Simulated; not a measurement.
## C$_{2}$H$_{5}$AlGe: molecular dynamics (part 1 of 3)

The run: molecular dynamics of C$_{2}$H$_{5}$AlGe. Method and program: RKS PBE0/def2-SVP.

It belongs to a series of runs on one base structure; here: dynamics from the highest image of the converged band. Figures and captions count atoms from 1; the log counts them from 0 in places.

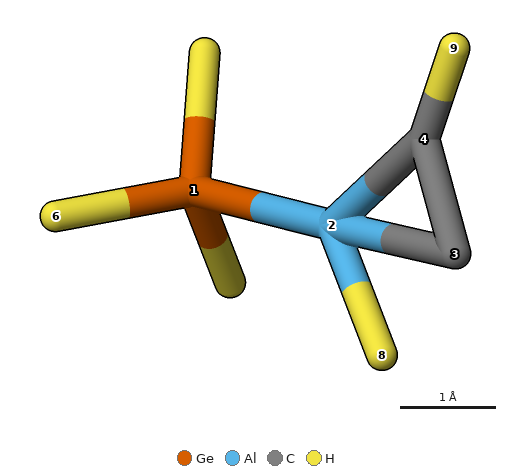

*The starting structure (stick view, seen at a tilt; atoms are numbered from 1 in the order of the input). Sticks mark near contacts.*

Input
```yaml
crystal:
  periodic: [false, false, false]
  atoms:
    - { symbol: Ge, position_ang: [-0.416381, 1.438543, -1.229122] }
    - { symbol: Al, position_ang: [-0.158746, -0.366295, 0.412394] }
    - { symbol: C, position_ang: [0.114781, -1.991032, 1.90163] }
    - { symbol: C, position_ang: [1.084021, -1.613787, 1.071684] }
    - { symbol: H, position_ang: [0.696373, 1.394449, -2.290389] }
    - { symbol: H, position_ang: [-0.349946, 2.791229, -0.496486] }
    - { symbol: H, position_ang: [-1.782271, 1.329129, -1.928563] }
    - { symbol: H, position_ang: [-1.186442, -0.988363, 1.517706] }
    - { symbol: H, position_ang: [2.087209, -2.040175, 1.024045] }
basis:
  gaussian: { orbitals: def2-SVP }
hamiltonian:
  xc: pbe0
md:
  timestep: 0.5
  n_steps: 200
  ensemble: nve
  temperature: 300.0
  initial_velocities: maxwell_boltzmann
  seed: 8010
```

Machine: 2 threads of AMD EPYC (Zen 5), 16 GiB of memory available, shared host.

Launched with:
```bash
dft run input.yaml --threads 2 --pin off --max-ram 3072MiB --backend cpu --events-out ev --progress --plain --runs-dir out
```

Log
```
Engine: dft, x86_64-unknown-linux-gnu
Functional definition: PBE0
  parameter a = 0.25
  parameter kappa = 0.804
  parameter beta = 0.06672455060314922
  exchange = (1 - a)*pbe_x(kappa = kappa, mu = beta*pi^2/3) + a*exact_x
  correlation = pbe_c(beta = beta)
1124 factors; integrals over basis functions are off by at most 3.5e-4 eV
mean field evaluation 1: about -65236.9378 eV, gradient 4.5e1 eV
mean field evaluation 2: about -65210.6918 eV, gradient 9.7e1 eV
mean field evaluation 4: about -65242.3723 eV, gradient 1.3e1 eV
mean field evaluation 8: about -65242.8381 eV, gradient 3.5e-1 eV
mean field evaluation 16: about -65242.8386 eV, gradient 8.5e-5 eV
mean field -65242.83863148 eV, -2397.6300965225 hartree, gradient 8.5e-5 eV, S^2 0.000000; 0 other end points of the search recorded, 0 dependent functions left out
the calculation of the forces begins
reference -65242.83866156 eV, -2397.6300976280 hartree; 31, 31 occupied and 72, 72 virtual orbitals, 1124 factors
md step     0: t =     0.00 fs  T =   300.0 K  F+E_penalty+E_count = -65242.83863148 eV  E_kin = 0.271446 eV  conserved = -65242.56718548 eV  (27 SCF iters)
these checks for a lower state are left out or cut short: starts, cluster_reference, orbital_swaps, neighbouring_geometries, increment
1124 factors; integrals over basis functions are off by at most 3.7e-4 eV
mean field -65242.83466171 eV, -2397.6299506362 hartree, gradient 2.2e-5 eV, S^2 0.000000; 0 other end points of the search recorded, 0 dependent functions left out
the calculation of the forces begins
reference -65242.83469184 eV, -2397.6299517433 hartree; 31, 31 occupied and 72, 72 virtual orbitals, 1124 factors
md step     1: t =     0.50 fs  T =   295.7 K  F+E_penalty+E_count = -65242.83466171 eV  E_kin = 0.267527 eV  conserved = -65242.56713467 eV  (31 SCF iters)
[... from here on the SCF iterations and repeated set-up lines of each step are left out, up to the last step ...]
md step     2: t =     1.00 fs  T =   283.5 K  F+E_penalty+E_count = -65242.82353893 eV  E_kin = 0.256532 eV  conserved = -65242.56700735 eV  (31 SCF iters)
md step     3: t =     1.50 fs  T =   265.7 K  F+E_penalty+E_count = -65242.80725209 eV  E_kin = 0.240409 eV  conserved = -65242.56684296 eV  (31 SCF iters)
md step     4: t =     2.00 fs  T =   245.0 K  F+E_penalty+E_count = -65242.78839584 eV  E_kin = 0.221714 eV  conserved = -65242.56668191 eV  (31 SCF iters)
md step     5: t =     2.50 fs  T =   224.3 K  F+E_penalty+E_count = -65242.76952320 eV  E_kin = 0.202966 eV  conserved = -65242.56655734 eV  (25 SCF iters)
md step     6: t =     3.00 fs  T =   205.7 K  F+E_penalty+E_count = -65242.75261102 eV  E_kin = 0.186121 eV  conserved = -65242.56649024 eV  (25 SCF iters)
md step     7: t =     3.50 fs  T =   190.4 K  F+E_penalty+E_count = -65242.73872309 eV  E_kin = 0.172236 eV  conserved = -65242.56648705 eV  (25 SCF iters)
md step     8: t =     4.00 fs  T =   178.3 K  F+E_penalty+E_count = -65242.72790789 eV  E_kin = 0.161369 eV  conserved = -65242.56653929 eV  (25 SCF iters)
md step     9: t =     4.50 fs  T =   168.8 K  F+E_penalty+E_count = -65242.71934082 eV  E_kin = 0.152717 eV  conserved = -65242.56662401 eV  (25 SCF iters)
md step    10: t =     5.00 fs  T =   160.2 K  F+E_penalty+E_count = -65242.71169741 eV  E_kin = 0.144990 eV  conserved = -65242.56670708 eV  (26 SCF iters)
md step    11: t =     5.50 fs  T =   151.4 K  F+E_penalty+E_count = -65242.70369749 eV  E_kin = 0.136946 eV  conserved = -65242.56675149 eV  (25 SCF iters)
md step    12: t =     6.00 fs  T =   141.4 K  F+E_penalty+E_count = -65242.69468102 eV  E_kin = 0.127950 eV  conserved = -65242.56673138 eV  (25 SCF iters)
md step    13: t =     6.50 fs  T =   130.8 K  F+E_penalty+E_count = -65242.68499532 eV  E_kin = 0.118348 eV  conserved = -65242.56664754 eV  (26 SCF iters)
md step    14: t =     7.00 fs  T =   120.9 K  F+E_penalty+E_count = -65242.67596051 eV  E_kin = 0.109425 eV  conserved = -65242.56653543 eV  (26 SCF iters)
md step    15: t =     7.50 fs  T =   113.7 K  F+E_penalty+E_count = -65242.66931696 eV  E_kin = 0.102865 eV  conserved = -65242.56645213 eV  (27 SCF iters)
md step    16: t =     8.00 fs  T =   110.4 K  F+E_penalty+E_count = -65242.66635128 eV  E_kin = 0.099905 eV  conserved = -65242.56644648 eV  (27 SCF iters)
md step    17: t =     8.50 fs  T =   111.2 K  F+E_penalty+E_count = -65242.66715859 eV  E_kin = 0.100630 eV  conserved = -65242.56652814 eV  (27 SCF iters)
md step    18: t =     9.00 fs  T =   114.8 K  F+E_penalty+E_count = -65242.67049758 eV  E_kin = 0.103838 eV  conserved = -65242.56665945 eV  (27 SCF iters)
md step    19: t =     9.50 fs  T =   118.9 K  F+E_penalty+E_count = -65242.67435565 eV  E_kin = 0.107578 eV  conserved = -65242.56677808 eV  (27 SCF iters)
md step    20: t =    10.00 fs  T =   121.6 K  F+E_penalty+E_count = -65242.67690065 eV  E_kin = 0.110070 eV  conserved = -65242.56683016 eV  (29 SCF iters)
md step    21: t =    10.50 fs  T =   122.1 K  F+E_penalty+E_count = -65242.67731134 eV  E_kin = 0.110517 eV  conserved = -65242.56679477 eV  (26 SCF iters)
md step    22: t =    11.00 fs  T =   120.9 K  F+E_penalty+E_count = -65242.67611995 eV  E_kin = 0.109434 eV  conserved = -65242.56668555 eV  (26 SCF iters)
md step    23: t =    11.50 fs  T =   119.9 K  F+E_penalty+E_count = -65242.67501822 eV  E_kin = 0.108479 eV  conserved = -65242.56653903 eV  (26 SCF iters)
md step    24: t =    12.00 fs  T =   121.5 K  F+E_penalty+E_count = -65242.67630288 eV  E_kin = 0.109905 eV  conserved = -65242.56639739 eV  (26 SCF iters)
md step    25: t =    12.50 fs  T =   128.1 K  F+E_penalty+E_count = -65242.68221003 eV  E_kin = 0.115913 eV  conserved = -65242.56629707 eV  (26 SCF iters)
md step    26: t =    13.00 fs  T =   141.5 K  F+E_penalty+E_count = -65242.69433017 eV  E_kin = 0.128067 eV  conserved = -65242.56626267 eV  (26 SCF iters)
md step    27: t =    13.50 fs  T =   162.4 K  F+E_penalty+E_count = -65242.71321450 eV  E_kin = 0.146912 eV  conserved = -65242.56630278 eV  (26 SCF iters)
md step    28: t =    14.00 fs  T =   189.9 K  F+E_penalty+E_count = -65242.73822922 eV  E_kin = 0.171818 eV  conserved = -65242.56641081 eV  (26 SCF iters)
md step    29: t =    14.50 fs  T =   222.3 K  F+E_penalty+E_count = -65242.76767034 eV  E_kin = 0.201107 eV  conserved = -65242.56656364 eV  (26 SCF iters)
md step    30: t =    15.00 fs  T =   256.9 K  F+E_penalty+E_count = -65242.79913803 eV  E_kin = 0.232413 eV  conserved = -65242.56672476 eV  (30 SCF iters)
md step    31: t =    15.50 fs  T =   291.0 K  F+E_penalty+E_count = -65242.83011903 eV  E_kin = 0.263268 eV  conserved = -65242.56685144 eV  (31 SCF iters)
md step    32: t =    16.00 fs  T =   322.4 K  F+E_penalty+E_count = -65242.85865480 eV  E_kin = 0.291747 eV  conserved = -65242.56690753 eV  (31 SCF iters)
md step    33: t =    16.50 fs  T =   350.4 K  F+E_penalty+E_count = -65242.88388816 eV  E_kin = 0.317007 eV  conserved = -65242.56688082 eV  (31 SCF iters)
md step    34: t =    17.00 fs  T =   375.1 K  F+E_penalty+E_count = -65242.90623705 eV  E_kin = 0.339443 eV  conserved = -65242.56679416 eV  (31 SCF iters)
md step    35: t =    17.50 fs  T =   398.2 K  F+E_penalty+E_count = -65242.92703672 eV  E_kin = 0.360338 eV  conserved = -65242.56669884 eV  (31 SCF iters)
md step    36: t =    18.00 fs  T =   421.2 K  F+E_penalty+E_count = -65242.94774345 eV  E_kin = 0.381091 eV  conserved = -65242.56665246 eV  (31 SCF iters)
md step    37: t =    18.50 fs  T =   444.7 K  F+E_penalty+E_count = -65242.96907033 eV  E_kin = 0.402385 eV  conserved = -65242.56668499 eV  (31 SCF iters)
md step    38: t =    19.00 fs  T =   468.3 K  F+E_penalty+E_count = -65242.99054303 eV  E_kin = 0.423762 eV  conserved = -65242.56678095 eV  (30 SCF iters)
md step    39: t =    19.50 fs  T =   490.5 K  F+E_penalty+E_count = -65243.01073202 eV  E_kin = 0.443841 eV  conserved = -65242.56689092 eV  (31 SCF iters)
md step    40: t =    20.00 fs  T =   509.5 K  F+E_penalty+E_count = -65243.02799939 eV  E_kin = 0.461038 eV  conserved = -65242.56696138 eV  (32 SCF iters)
md step    41: t =    20.50 fs  T =   524.3 K  F+E_penalty+E_count = -65243.04131496 eV  E_kin = 0.474353 eV  conserved = -65242.56696213 eV  (28 SCF iters)
md step    42: t =    21.00 fs  T =   534.7 K  F+E_penalty+E_count = -65243.05072982 eV  E_kin = 0.483835 eV  conserved = -65242.56689516 eV  (32 SCF iters)
md step    43: t =    21.50 fs  T =   542.2 K  F+E_penalty+E_count = -65243.05735786 eV  E_kin = 0.490571 eV  conserved = -65242.56678659 eV  (32 SCF iters)
md step    44: t =    22.00 fs  T =   548.5 K  F+E_penalty+E_count = -65243.06297299 eV  E_kin = 0.496300 eV  conserved = -65242.56667263 eV  (32 SCF iters)
md step    45: t =    22.50 fs  T =   555.8 K  F+E_penalty+E_count = -65243.06944028 eV  E_kin = 0.502854 eV  conserved = -65242.56658644 eV  (32 SCF iters)
md step    46: t =    23.00 fs  T =   565.5 K  F+E_penalty+E_count = -65243.07818277 eV  E_kin = 0.511632 eV  conserved = -65242.56655054 eV  (32 SCF iters)
md step    47: t =    23.50 fs  T =   578.3 K  F+E_penalty+E_count = -65243.08980986 eV  E_kin = 0.523235 eV  conserved = -65242.56657461 eV  (32 SCF iters)
md step    48: t =    24.00 fs  T =   593.8 K  F+E_penalty+E_count = -65243.10396197 eV  E_kin = 0.537309 eV  conserved = -65242.56665316 eV  (32 SCF iters)
md step    49: t =    24.50 fs  T =   610.8 K  F+E_penalty+E_count = -65243.11939501 eV  E_kin = 0.552628 eV  conserved = -65242.56676683 eV  (32 SCF iters)
md step    50: t =    25.00 fs  T =   627.1 K  F+E_penalty+E_count = -65243.13429515 eV  E_kin = 0.567411 eV  conserved = -65242.56688405 eV  (32 SCF iters)
md step    51: t =    25.50 fs  T =   640.8 K  F+E_penalty+E_count = -65243.14678601 eV  E_kin = 0.579819 eV  conserved = -65242.56696696 eV  (32 SCF iters)
md step    52: t =    26.00 fs  T =   650.5 K  F+E_penalty+E_count = -65243.15552584 eV  E_kin = 0.588543 eV  conserved = -65242.56698288 eV  (32 SCF iters)
md step    53: t =    26.50 fs  T =   655.7 K  F+E_penalty+E_count = -65243.16020907 eV  E_kin = 0.593288 eV  conserved = -65242.56692106 eV  (32 SCF iters)
md step    54: t =    27.00 fs  T =   657.5 K  F+E_penalty+E_count = -65243.16172632 eV  E_kin = 0.594923 eV  conserved = -65242.56680317 eV  (32 SCF iters)
md step    55: t =    27.50 fs  T =   657.7 K  F+E_penalty+E_count = -65243.16181109 eV  E_kin = 0.595128 eV  conserved = -65242.56668346 eV  (32 SCF iters)
md step    56: t =    28.00 fs  T =   658.2 K  F+E_penalty+E_count = -65243.16221731 eV  E_kin = 0.595594 eV  conserved = -65242.56662346 eV  (32 SCF iters)
md step    57: t =    28.50 fs  T =   660.0 K  F+E_penalty+E_count = -65243.16379940 eV  E_kin = 0.597143 eV  conserved = -65242.56665680 eV  (32 SCF iters)
md step    58: t =    29.00 fs  T =   662.3 K  F+E_penalty+E_count = -65243.16601326 eV  E_kin = 0.599245 eV  conserved = -65242.56676780 eV  (32 SCF iters)
md step    59: t =    29.50 fs  T =   663.4 K  F+E_penalty+E_count = -65243.16715522 eV  E_kin = 0.600255 eV  conserved = -65242.56690038 eV  (28 SCF iters)
md step    60: t =    30.00 fs  T =   661.1 K  F+E_penalty+E_count = -65243.16520496 eV  E_kin = 0.598214 eV  conserved = -65242.56699054 eV  (32 SCF iters)
md step    61: t =    30.50 fs  T =   654.0 K  F+E_penalty+E_count = -65243.15879000 eV  E_kin = 0.591790 eV  conserved = -65242.56700027 eV  (32 SCF iters)
md step    62: t =    31.00 fs  T =   642.0 K  F+E_penalty+E_count = -65243.14778238 eV  E_kin = 0.580854 eV  conserved = -65242.56692795 eV  (32 SCF iters)
md step    63: t =    31.50 fs  T =   626.1 K  F+E_penalty+E_count = -65243.13333563 eV  E_kin = 0.566533 eV  conserved = -65242.56680258 eV  (32 SCF iters)
md step    64: t =    32.00 fs  T =   608.7 K  F+E_penalty+E_count = -65243.11745762 eV  E_kin = 0.550794 eV  conserved = -65242.56666377 eV  (32 SCF iters)
md step    65: t =    32.50 fs  T =   592.2 K  F+E_penalty+E_count = -65243.10238172 eV  E_kin = 0.535832 eV  conserved = -65242.56654969 eV  (32 SCF iters)
md step    66: t =    33.00 fs  T =   578.5 K  F+E_penalty+E_count = -65243.08996015 eV  E_kin = 0.523473 eV  conserved = -65242.56648676 eV  (32 SCF iters)
md step    67: t =    33.50 fs  T =   568.9 K  F+E_penalty+E_count = -65243.08123065 eV  E_kin = 0.514743 eV  conserved = -65242.56648764 eV  (32 SCF iters)
md step    68: t =    34.00 fs  T =   563.3 K  F+E_penalty+E_count = -65243.07621115 eV  E_kin = 0.509662 eV  conserved = -65242.56654943 eV  (32 SCF iters)
md step    69: t =    34.50 fs  T =   560.6 K  F+E_penalty+E_count = -65243.07394001 eV  E_kin = 0.507285 eV  conserved = -65242.56665524 eV  (32 SCF iters)
md step    70: t =    35.00 fs  T =   559.2 K  F+E_penalty+E_count = -65243.07275055 eV  E_kin = 0.505975 eV  conserved = -65242.56677518 eV  (32 SCF iters)
md step    71: t =    35.50 fs  T =   556.9 K  F+E_penalty+E_count = -65243.07075501 eV  E_kin = 0.503885 eV  conserved = -65242.56687022 eV  (32 SCF iters)
md step    72: t =    36.00 fs  T =   552.1 K  F+E_penalty+E_count = -65243.06646459 eV  E_kin = 0.499562 eV  conserved = -65242.56690258 eV  (31 SCF iters)
md step    73: t =    36.50 fs  T =   544.3 K  F+E_penalty+E_count = -65243.05938313 eV  E_kin = 0.492533 eV  conserved = -65242.56684968 eV  (31 SCF iters)
md step    74: t =    37.00 fs  T =   534.5 K  F+E_penalty+E_count = -65243.05033638 eV  E_kin = 0.483614 eV  conserved = -65242.56672254 eV  (31 SCF iters)
md step    75: t =    37.50 fs  T =   524.7 K  F+E_penalty+E_count = -65243.04128816 eV  E_kin = 0.474719 eV  conserved = -65242.56656925 eV  (30 SCF iters)
md step    76: t =    38.00 fs  T =   517.4 K  F+E_penalty+E_count = -65243.03459129 eV  E_kin = 0.468133 eV  conserved = -65242.56645836 eV  (31 SCF iters)
md step    77: t =    38.50 fs  T =   514.5 K  F+E_penalty+E_count = -65243.03194755 eV  E_kin = 0.465506 eV  conserved = -65242.56644113 eV  (27 SCF iters)
md step    78: t =    39.00 fs  T =   516.2 K  F+E_penalty+E_count = -65243.03363117 eV  E_kin = 0.467111 eV  conserved = -65242.56652052 eV  (30 SCF iters)
md step    79: t =    39.50 fs  T =   521.4 K  F+E_penalty+E_count = -65243.03844636 eV  E_kin = 0.471799 eV  conserved = -65242.56664749 eV  (31 SCF iters)
md step    80: t =    40.00 fs  T =   528.0 K  F+E_penalty+E_count = -65243.04445804 eV  E_kin = 0.477706 eV  conserved = -65242.56675236 eV  (31 SCF iters)
md step    81: t =    40.50 fs  T =   534.1 K  F+E_penalty+E_count = -65243.05004926 eV  E_kin = 0.483266 eV  conserved = -65242.56678319 eV  (30 SCF iters)
md step    82: t =    41.00 fs  T =   539.3 K  F+E_penalty+E_count = -65243.05472395 eV  E_kin = 0.487996 eV  conserved = -65242.56672784 eV  (30 SCF iters)
md step    83: t =    41.50 fs  T =   544.5 K  F+E_penalty+E_count = -65243.05931105 eV  E_kin = 0.492699 eV  conserved = -65242.56661219 eV  (30 SCF iters)
md step    84: t =    42.00 fs  T =   551.6 K  F+E_penalty+E_count = -65243.06558717 eV  E_kin = 0.499105 eV  conserved = -65242.56648197 eV  (30 SCF iters)
md step    85: t =    42.50 fs  T =   562.8 K  F+E_penalty+E_count = -65243.07557425 eV  E_kin = 0.509191 eV  conserved = -65242.56638346 eV  (31 SCF iters)
md step    86: t =    43.00 fs  T =   579.6 K  F+E_penalty+E_count = -65243.09080863 eV  E_kin = 0.524458 eV  conserved = -65242.56635058 eV  (31 SCF iters)
md step    87: t =    43.50 fs  T =   602.8 K  F+E_penalty+E_count = -65243.11180015 eV  E_kin = 0.545403 eV  conserved = -65242.56639760 eV  (30 SCF iters)
md step    88: t =    44.00 fs  T =   631.4 K  F+E_penalty+E_count = -65243.13780399 eV  E_kin = 0.571288 eV  conserved = -65242.56651646 eV  (30 SCF iters)
md step    89: t =    44.50 fs  T =   663.4 K  F+E_penalty+E_count = -65243.16694865 eV  E_kin = 0.600270 eV  conserved = -65242.56667822 eV  (30 SCF iters)
```

Cost: the PBE0/def2-SVP dynamics run behind this (9 atoms in its input) took 3.5 min on 2 threads of AMD EPYC 9R45 (Zen 5). The machine was shared, and the program was a development build.
